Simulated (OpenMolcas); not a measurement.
# Run report: Pr³⁺ complex, multiconfigurational calculation

System: Pr³⁺ with 6 ligands (Cl; octahedron, 2.645 Å), embedded in Cs2NaYCl6 by model potentials and point charges, whose field is part of the energies.
Method: state-averaged SS-CASPT2, IPEA shift 0.25, imaginary shift 0.1 hartree, closed shells 5s 5p of the metal and the valence shells of the ligands correlated, active space 2 electrons in the shell 4f, basis ANO-RCC-VDZP on the metal and ANO-RCC-VDZP on the ligands, DKH2 scalar Hamiltonian, spin-orbit coupling by RASSI with atomic mean-field integrals (OpenMolcas).

The input:
```
&GATEWAY
Basis set
Pr.ANO-RCC-VDZP.
Pr1 0.0 0.0 0.0 Angstrom
End of basis
Basis set
Cl.ANO-RCC-VDZP.
L1 2.645000 0.000000 0.000000 Angstrom
L2 0.000000 2.645000 0.000000 Angstrom
L3 0.000000 0.000000 2.645000 Angstrom
End of basis
Basis set
Na.EMB-AIMP.Al-Abdalla.7s4p.1s1p.ECP.Cs2NaYCl6.
PseudoCharge
* 3 symmetry-unique lattice sites within 7.6 angstrom
End of basis
Basis set
Cs.EMB-AIMP.Al-Abdalla.0s.0s.ECP.Cs2NaYCl6.
PseudoCharge
* 4 symmetry-unique lattice sites within 7.6 angstrom
End of basis
Basis set
Cl.EMB-AIMP.Al-Abdalla.0s.0s.ECP.Cs2NaYCl6.
PseudoCharge
* 12 symmetry-unique lattice sites within 7.6 angstrom
End of basis
Basis set
Y.EMB-AIMP.Al-Abdalla.0s.0s.ECP.Cs2NaYCl6.
PseudoCharge
* 6 symmetry-unique lattice sites within 7.6 angstrom
End of basis
Symmetry
XYZ
AngMom=0.0 0.0 0.0
AMFI
RICD
XField
1564 Angstrom 0
* Evjen-weighted lattice charges
&SEWARD
&RASSCF
FileOrb=start.orb
Symmetry=1
Spin=3
nActEl=2 0 0
Inactive=42 39
Ras2=0 7
CIRoot=21 21 1
SDav=21
CIMx=300
Iter=150 100
PrWF=0.3
OrbListing=Nothing
MaxOrb=1
LevShft=1.0
>>> COPY $Project.JobIph JOB001
&RASSCF
FileOrb=start.orb
Symmetry=1
Spin=1
nActEl=2 0 0
Inactive=42 39
Ras2=0 7
CIRoot=28 28 1
SDav=28
CIMx=300
Iter=150 100
PrWF=0.3
OrbListing=Nothing
MaxOrb=0
CIOnly
LevShft=1.0
>>> COPY $Project.JobIph JOB002
&RASSI
NrOfJobIphs=2 21 27
1 2 3 4 5 6 7 8 9 10 11 12 13 14 15 16 17 18 19 20 21
1 2 3 4 5 6 7 8 9 10 11 12 13 14 15 16 17 18 19 20 21 22 23 24 25 26 27
IphNames
JOB001
JOB002
EJob
SpinOrbit
DIPRint=1.0
SOCoupling=1000.0
Subsets=2
Property=9
'ANGMOM' 1 'ANGMOM' 2 'ANGMOM' 3 'MLTPL  1' 1 'MLTPL  1' 2 'MLTPL  1' 3
'AMFI' 1 'AMFI' 2 'AMFI' 3
SOProperty=3
'ANGMOM' 1 'ANGMOM' 2 'ANGMOM' 3
>>> COPY JOB001 $Project.JobIph
&CASPT2
Multistate=21 1 2 3 4 5 6 7 8 9 10 11 12 13 14 15 16 17 18 19 20 21
NoMult
Frozen=29 24
IPEA=0.25
Imaginary=0.1
MaxIter=60
WThr=0.0 0.3 0.05
PrWF=0.5
NoMix
>>> COPY JOB002 $Project.JobIph
&CASPT2
Multistate=27 1 2 3 4 5 6 7 8 9 10 11 12 13 14 15 16 17 18 19 20 21 22
23 24 25 26 27
NoMult
Frozen=29 24
IPEA=0.25
Imaginary=0.1
MaxIter=60
WThr=0.0 0.3 0.05
PrWF=0.5
NoMix
```

The file start.orb holds starting orbitals from an earlier step. A driver script formed the levels outside the program, from RASSI's spin-orbit matrix and the CASPT2 energies (for multi-state variants, the effective Hamiltonian), averaged over the components of each term or state. The log and the time are those of the CASPT2 step.

Hardware: 1 thread of Arm Neoverse V2, 24 GiB of memory available, shared host.

Command:
```bash
OMP_NUM_THREADS=1 MOLCAS_MEM=2457 MOLCAS_PROJECT=a pymolcas a.inp > a.log  # once for each step of the input, in one work folder
```

Log (extracts):
```
--- CASPT2 ---
Orbital specifications:
      -----------------------

      Symmetry species                           1   2
                                                ag  au
      Frozen orbitals                           29  24
      Inactive orbitals                         13  15
      Active orbitals                            0   7
      Secondary orbitals                        60  52
      Deleted orbitals                           0   0
      Number of basis functions                102  98
Type of calculation                        SS-CASPT2
      Fock operator                              state-specific
      IPEA shift                                 0.25
      Real shift                                 0.00
      Imaginary shift                            0.10
      The input orbitals will be transformed to quasi-canonical
Reference energy:      -11996.5777450179
      E2 (Non-variational):      -1.1990099895
      Shift correction:          -0.0020571979
      E2 (Variational):          -1.2010671874
      Total energy:          -11997.7788122052
      Residual norm:              0.0000003142
      Reference weight:           0.67611
      Contributions to the CASPT2 correlation energy
      Active & Virtual Only:         -0.0041995002
      One Inactive Excited:          -0.0648282199
      Two Inactive Excited:          -1.1299822694
Reference energy:      -11996.5777450178
      E2 (Non-variational):      -1.1989578148
      Shift correction:          -0.0020560987
      E2 (Variational):          -1.2010139135
      Total energy:          -11997.7787589313
      Residual norm:              0.0000003016
      Reference weight:           0.67614
      Contributions to the CASPT2 correlation energy
      Active & Virtual Only:         -0.0042005862
      One Inactive Excited:          -0.0647710028
      Two Inactive Excited:          -1.1299862258
::    CASPT2 Root  1     Total energy: -11997.77881221
::    CASPT2 Root  2     Total energy: -11997.77875893
::    CASPT2 Root  3     Total energy: -11997.77875736
::    CASPT2 Root  4     Total energy: -11997.77679020
::    CASPT2 Root  5     Total energy: -11997.77678716
::    CASPT2 Root  6     Total energy: -11997.77678714
::    CASPT2 Root  7     Total energy: -11997.77562118
::    CASPT2 Root  8     Total energy: -11997.77548409
::    CASPT2 Root  9     Total energy: -11997.77631135
::    CASPT2 Root 10     Total energy: -11997.77635761
::    CASPT2 Root 11     Total energy: -11997.77641601
::    CASPT2 Root 12     Total energy: -11997.75597510
::    CASPT2 Root 13     Total energy: -11997.75600634
::    CASPT2 Root 14     Total energy: -11997.75600634
::    CASPT2 Root 15     Total energy: -11997.75455572
::    CASPT2 Root 16     Total energy: -11997.75456546
::    CASPT2 Root 17     Total energy: -11997.75455186
::    CASPT2 Root 18     Total energy: -11997.75519806
::    CASPT2 Root 19     Total energy: -11997.67231771
::    CASPT2 Root 20     Total energy: -11997.67229694
::    CASPT2 Root 21     Total energy: -11997.67228012
--- CASPT2 ---
Orbital specifications:
      -----------------------

      Symmetry species                           1   2
                                                ag  au
      Frozen orbitals                           29  24
      Inactive orbitals                         13  15
      Active orbitals                            0   7
      Secondary orbitals                        60  52
      Deleted orbitals                           0   0
      Number of basis functions                102  98
Type of calculation                        SS-CASPT2
      Fock operator                              state-specific
      IPEA shift                                 0.25
      Real shift                                 0.00
      Imaginary shift                            0.10
      The input orbitals will be transformed to quasi-canonical
Reference energy:      -11996.5467093454
      E2 (Non-variational):      -1.1990980129
      Shift correction:          -0.0021535370
      E2 (Variational):          -1.2012515499
      Total energy:          -11997.7479608953
      Residual norm:              0.0000002402
      Reference weight:           0.67557
      Contributions to the CASPT2 correlation energy
      Active & Virtual Only:         -0.0066031417
      One Inactive Excited:          -0.0626637638
      Two Inactive Excited:          -1.1298311074
Reference energy:      -11996.5467093454
      E2 (Non-variational):      -1.1990392557
      Shift correction:          -0.0021529851
      E2 (Variational):          -1.2011922408
      Total energy:          -11997.7479015862
      Residual norm:              0.0000002128
      Reference weight:           0.67560
      Contributions to the CASPT2 correlation energy
      Active & Virtual Only:         -0.0066050358
      One Inactive Excited:          -0.0626115077
      Two Inactive Excited:          -1.1298227121
::    CASPT2 Root  1     Total energy: -11997.74796090
::    CASPT2 Root  2     Total energy: -11997.74790159
::    CASPT2 Root  3     Total energy: -11997.74933227
::    CASPT2 Root  4     Total energy: -11997.74931654
::    CASPT2 Root  5     Total energy: -11997.74931630
::    CASPT2 Root  6     Total energy: -11997.74623211
::    CASPT2 Root  7     Total energy: -11997.74601055
::    CASPT2 Root  8     Total energy: -11997.74605385
::    CASPT2 Root  9     Total energy: -11997.74613357
::    CASPT2 Root 10     Total energy: -11997.69830709
::    CASPT2 Root 11     Total energy: -11997.69830124
::    CASPT2 Root 12     Total energy: -11997.69831232
::    CASPT2 Root 13     Total energy: -11997.69528682
::    CASPT2 Root 14     Total energy: -11997.69527768
::    CASPT2 Root 15     Total energy: -11997.67657110
::    CASPT2 Root 16     Total energy: -11997.67634017
::    CASPT2 Root 17     Total energy: -11997.67633570
::    CASPT2 Root 18     Total energy: -11997.67633162
::    CASPT2 Root 19     Total energy: -11997.67461452
::    CASPT2 Root 20     Total energy: -11997.67461454
::    CASPT2 Root 21     Total energy: -11997.67459752
::    CASPT2 Root 22     Total energy: -11997.67422539
::    CASPT2 Root 23     Total energy: -11997.66796948
::    CASPT2 Root 24     Total energy: -11997.66793884
::    CASPT2 Root 25     Total energy: -11997.66793476
::    CASPT2 Root 26     Total energy: -11997.67022552
::    CASPT2 Root 27     Total energy: -11997.67029688
```

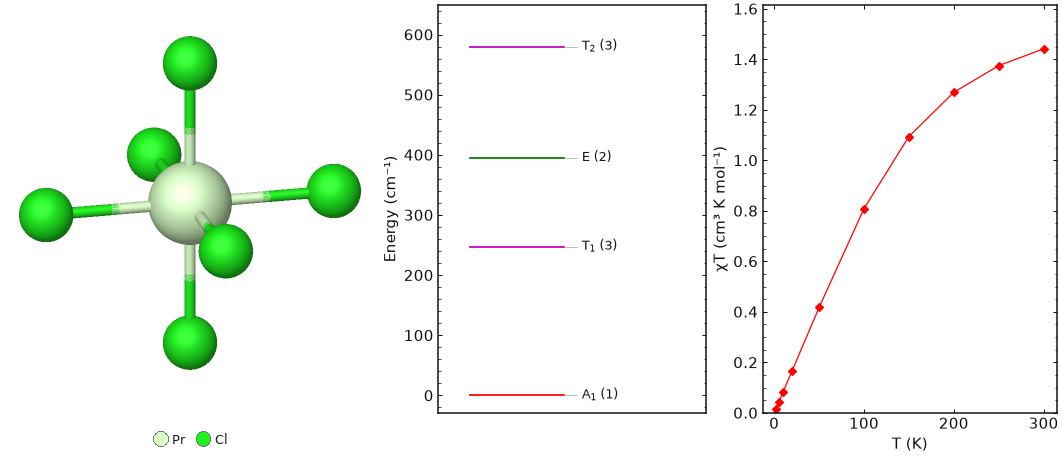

Fig. 1: Pr³⁺ (4f²) as a dopant in Cs₂NaYCl₆, a cluster with its 6 nearest Cl⁻ at 2.645 Å (octahedron) embedded in model potentials and point charges; the geometry was set, not optimised, and its levels and susceptibility. Labels give the representation in O, Td, D4 or D3 as the site allows (double group for half-integer spin) where it could be assigned and, in brackets, the degeneracy; spin-free states, where drawn, share the zero of the spin-orbit levels. Powder susceptibility by Van Vleck's formula. The ground level is A₁, non-degenerate, 98 % from states of spin multiplicity 3 (of the 28 states of multiplicity 1, 27 enter the spin-orbit step), effective J = 4.02, with |mJ| = 0 the largest share (58 %). The next level lies at 247 cm⁻¹ (T₁). The lowest J multiplet spreads over 580 cm⁻¹. χT is 0.0167 cm³ K mol⁻¹ at 2 K and 1.44 at 300 K, an effective moment of 3.40 μB.

Summary:

```
                                 quantity                 value
                                  outcome             converged
      energy of the lowest spin-free term  −11997.77878 hartree
    energy of the lowest spin-orbit level  −11997.79063 hartree
                CASPT2 correlation energy       −1.2010 hartree
largest spread among components of a term             30.1 cm⁻¹
                  lowest reference weight                 0.668
                                wall time               5.5 min
                              peak memory               0.6 GiB
```

Remarks:

Caveats: the geometry is set by hand, with no relaxation.
